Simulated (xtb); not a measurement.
**C2H2OS (SMILES O=C=CS) at GFN0-xTB**

What is the electronic atomisation energy of C2H2OS at GFN0-xTB? 

The results are computed with xtb 6.7.1 later snapshot.

8 further runs of the same task are left out: 8 set aside as unsound or not needed.

## (1) The structure to begin with

C2H2OS: 6 atoms, total charge 0, spin state singlet. SMILES: `O=C=CS`. Geometry: relaxed at GFN2-xTB. This is one conformer, not always the lowest.

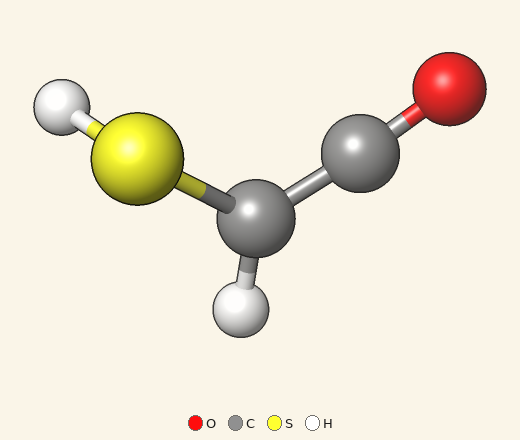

The structure, seen from a chosen angle (oxygen red, carbon grey, sulfur yellow, hydrogen white).

## (2) Energy and gradient at GFN0-xTB

The input, struc.tmol:

```
$coord
     -0.928082294326     -4.180773386338     -0.426889131553  o
     -0.087551011354     -2.229026450302      0.099437388678  c
      0.724180845479      0.025133357458      0.604995818799  c
      0.174157159646      2.342901346572     -1.794899667692  s
      1.885512035368      0.533035047973      2.185619441220  h
     -1.768197837551      3.508748981899     -0.668282746713  h
$end
```

Command:

```
$ xtb struc.tmol --gfn0 --grad | tee run.log
```

What it wrote:

```text
* xtb version 6.7.1
[...]
[WARNING] Please study the warnings concerning your input carefully
-1- prog_main_parseArguments: The use of '--gfn0' is discouraged, please use '--gfn 0' next time
########################################################################
[...]
          :  # basis functions                  26          :
[...]
          :  # electrons                        22          :
[...]
 Zeroth order Hamiltonian       ...        0 min,  0.000 sec ( 17.184%)
[...]
         ::                     SUMMARY                     ::
         :::::::::::::::::::::::::::::::::::::::::::::::::::::
         :: total energy             -11.813966224340 Eh    ::
         :: gradient norm              0.103529254619 Eh/a0 ::
         :: HOMO-LUMO gap              3.353821918568 eV    ::
         ::.................................................::
         :: H0 energy                -11.916309068299 Eh    ::
         :: repulsion energy           0.146816299794 Eh    ::
         :: electrostat energy        -0.030625005442 Eh    ::
         :: -> Gsolv                   0.000000000000 Eh    ::
         ::    -> Gsasa                0.000000000000 Eh    ::
         ::    -> Gshift               0.000000000000 Eh    ::
         :: dispersion energy         -0.001283898483 Eh    ::
         :: short-range corr.         -0.012564551909 Eh    ::
         :: add. restraining           0.000000000000 Eh    ::
         :: total charge              -0.000000000000 e     ::
         :::::::::::::::::::::::::::::::::::::::::::::::::::::
[...]
        11        2.0000           -0.3896369             -10.6026 (HOMO)
        12                         -0.2663863              -7.2487 (LUMO)
[...]
     #   Z          covCN         q      C6AA      α(0)
     1   8          0.856    -0.440    22.427     6.354
     2   6          1.953     0.381    23.211     7.771
     3   6          2.879    -0.246    36.526     9.876
     4  16          2.010     0.046   136.677    19.711
     5   1          0.926     0.163     1.306     1.787
     6   1          0.922     0.096     1.826     2.113
[...]
     #   Z sym  total        # sym  WBO       # sym  WBO       # sym  WBO
 ---------------------------------------------------------------------------
     1   8      2.520 --     2      2.196     3      0.213
     2   6      3.868 --     1      2.196     3      1.597
     3   6      3.797 --     2      1.597     4      1.027     5      0.949
                             1      0.213
     4  16      2.137 --     3      1.027     6      0.956
     5   1      0.990 --     3      0.949
     6   1      0.983 --     4      0.956
 ---------------------------------------------------------------------------
[...]
          | TOTAL ENERGY              -11.813966224340 Eh   |
          | GRADIENT NORM               0.103529254619 Eh/α |
          | HOMO-LUMO GAP               3.353821918568 eV   |
           -------------------------------------------------
[...]
```

Standard error:

```text
normal termination of xtb
```

Wall time 0.022 s (1 thread of Arm Neoverse V1, shared host).

## (3) The C atom: the energy at GFN0-xTB

The input, in.coord:

```
$coord angs
     0.0000000     0.0000000     0.0000000  C
$end
```

Run the same way, it converges to -1.87986 Eh (log not shown).

## (4) The H atom: the energy at GFN0-xTB

The input, start.xyz:

```xyz
1

H      0.00000     0.00000     0.00000
```

Run the same way, it converges to -0.43814 Eh (log not shown).

## (5) The O atom: the energy at GFN0-xTB

The input, input.xyz:

```xyz
1
O
O      0.00000000     0.00000000     0.00000000
```

Run the same way, it converges to -3.06034 Eh (log not shown).

## (6) The S atom: a single-point energy at GFN0-xTB

The input, start.xyz:

```xyz
1
start
S      0.00000     0.00000     0.00000
```

Run the same way, it converges to -3.12779 Eh (log not shown).

## (7) Summary of results

At GFN0-xTB:

| quantity | value |
| --- | --- |
| molecule: total energy | -11.81397 Eh |
| molecule: dipole moment | 2.39 D |
| molecule: HOMO energy | -10.60 eV |
| molecule: LUMO energy | -7.25 eV |
| molecule: HOMO–LUMO gap | 3.35 eV |
| molecule: dispersion energy | -3.37 kJ/mol |
| molecule: largest force on an atom | 4.427 eV/Å |
| molecule: mean polarisability (D4 model) | 47.6 bohr³ |
| C atom: total energy | -1.87986 Eh |
| C atom: dipole moment | 0.00 D |
| C atom: HOMO energy (partly filled) | -9.80 eV |
| C atom: LUMO energy | -9.80 eV |
| C atom: mean polarisability (D4 model) | 12.3 bohr³ |
| H atom: total energy | -0.43814 Eh |
| H atom: dipole moment | 0.00 D |
| H atom: HOMO energy (partly filled) | -11.92 eV |
| H atom: mean polarisability (D4 model) | 5.0 bohr³ |
| O atom: total energy | -3.06034 Eh |
| O atom: dipole moment | 0.00 D |
| O atom: HOMO energy (partly filled) | -11.84 eV |
| O atom: mean polarisability (D4 model) | 5.2 bohr³ |
| S atom: total energy | -3.12779 Eh |
| S atom: dipole moment | 0.00 D |
| S atom: HOMO energy (partly filled) | -11.19 eV |
| S atom: LUMO energy | -0.84 eV |
| S atom: mean polarisability (D4 model) | 19.6 bohr³ |
| electronic atomisation energy | 26.935 eV |

**Reading.** The method runs without spin polarisation, so open shells lack the exchange term that lowers high spin: such energies come out too high. The largest force (molecule) is 4.43 eV/Å: the shape isn't a stationary point for this species at this level. Taking the molecule apart into free atoms costs 26.93 eV (2599 kJ/mol), before zero-point energy and without spin-orbit coupling. Tight-binding and semi-empirical models aren't fitted to free atoms, so this value can be far from the true one.
